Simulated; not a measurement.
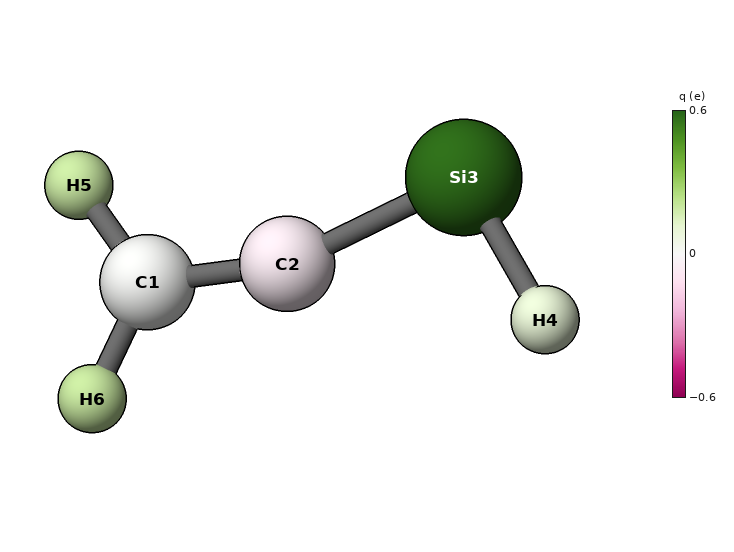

Atoms are coloured by their Mulliken charges. Charge +1, singlet. The geometry was computed by an optimisation with PBE-D4/def2-SVP. No frequency run is at hand to confirm it as a minimum. Properties computed with RKS PBE-D4/def2-SVP.

List the Mulliken charges.

| atom | value (e) |
| --- | --- |
| C1 | 0.00 |
| C2 | −0.06 |
| Si3 | 0.57 |
| H4 | 0.10 |
| H5 | 0.19 |
| H6 | 0.19 |

Mulliken values depend strongly on the basis set and can even reverse the polarity of a bond.

The run behind this (6 atoms in its input) needed 24 s of wall time on 2 threads of Intel Xeon Platinum 8259CL. The host was shared, and the program was a development build.
